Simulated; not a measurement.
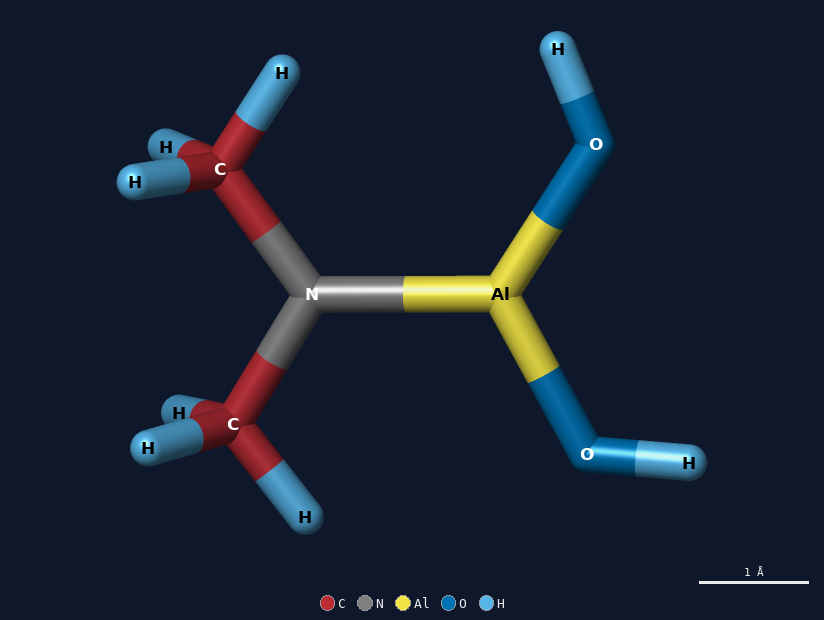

The structure as it stands in the input.

The calculation was set up as follows.

```yaml
crystal:
  periodic: [false, false, false]
  atoms:
    - {symbol: C, position_ang: [-1.636303, -0.044645, 0.241040]}
    - {symbol: N, position_ang: [-0.268990, -0.161900, -0.194350]}
    - {symbol: C, position_ang: [-0.138405, -0.930823, -1.409463]}
    - {symbol: Al, position_ang: [1.117557, 0.543172, 0.640393]}
    - {symbol: O, position_ang: [1.003375, 1.457425, 2.062589]}
    - {symbol: O, position_ang: [2.644888, 0.276012, -0.040398]}
    - {symbol: H, position_ang: [-1.708175, 0.539464, 1.162532]}
    - {symbol: H, position_ang: [-2.264254, 0.452284, -0.513320]}
    - {symbol: H, position_ang: [-2.087421, -1.028252, 0.439347]}
    - {symbol: H, position_ang: [0.908418, -1.001224, -1.711202]}
    - {symbol: H, position_ang: [-0.522523, -1.953731, -1.283316]}
    - {symbol: H, position_ang: [-0.698476, -0.474023, -2.238614]}
    - {symbol: H, position_ang: [0.195034, 1.671012, 2.521762]}
    - {symbol: H, position_ang: [3.442273, 0.626031, 0.351800]}
basis:
  gaussian: {orbitals: def2-SVP}
hamiltonian: {xc: {name: revPBE}, dispersion: d3bjatm}
md: {timestep: 0.5 fs, n_steps: 30, ensemble: nve, temperature: 1500, initial_velocities: maxwell_boltzmann, seed: 694}
```

It was started with:

```sh
dft run in.yaml --threads 4 --pin off --events-out ev --progress --plain --max-ram 11315MiB
```

What the program printed (its end):

```
mean field -14375.68729571 eV, -528.2967639264 hartree, gradient 1.8e-5 eV, S^2 0.000000; 1 other end points of the search recorded, 0 dependent functions left out
the calculation of the forces begins
reference -14375.68734577 eV, -528.2967657662 hartree; 28, 28 occupied and 100, 100 virtual orbitals, 1431 factors
md step    30: t =    15.00 fs  T =   778.4 K  F+E_penalty+E_count = -14376.34827039 eV  E_kin = 1.207356 eV  conserved = -14375.14091395 eV  (31 SCF iters, 3 dispersion substeps)
Total energy: -14376.34832045 eV, -528.3210561376 hartree
Atom 0 at    -1.752519    -0.007953     0.168030 Å, force    -0.170980    -1.046305     0.953156 eV/Å
Atom 1 at    -0.331135    -0.216887    -0.133360 Å, force     0.911231     0.139922     0.151868 eV/Å
Atom 2 at    -0.060377    -0.954472    -1.374507 Å, force     2.350101     0.018572    -1.626570 eV/Å
Atom 3 at     1.135146     0.557360     0.684595 Å, force    -0.440641    -0.801182    -1.008175 eV/Å
Atom 4 at     1.014111     1.493476     2.166812 Å, force    -2.451873     0.677415     0.510556 eV/Å
Atom 5 at     2.690508     0.230121    -0.227672 Å, force    -0.364852     2.326078     3.100556 eV/Å
Atom 6 at    -1.925025     0.354513     1.260134 Å, force     0.450100    -0.154541    -1.347619 eV/Å
Atom 7 at    -2.152755     0.781869    -0.552140 Å, force    -0.434864    -0.919240     0.498502 eV/Å
Atom 8 at    -2.303978    -1.072781     0.186698 Å, force     0.515099     1.986462    -0.552847 eV/Å
Atom 9 at     1.142638    -1.074606    -1.637219 Å, force    -2.543770     0.523528     1.018558 eV/Å
Atom 10 at    -0.386134    -2.034708    -1.360200 Å, force    -0.343069     0.491186     0.035587 eV/Å
Atom 11 at    -0.429813    -0.434014    -2.354222 Å, force    -0.020279    -0.631072     1.234884 eV/Å
Atom 12 at     0.069605     1.813214     2.518237 Å, force     2.860560    -1.067735    -1.195797 eV/Å
Atom 13 at     3.203627     0.883149     0.408637 Å, force    -0.316762    -1.543088    -1.772659 eV/Å
Dipole moment:    -0.304524     0.218125     0.216723 e Å
```

The calculation finished and met its thresholds.

Time and hardware: a run of the calculation behind this (14 atoms in its input) took 25 s (wall time) on 4 threads of Intel Xeon 6975P-C. The host was shared, and the program was a development build.
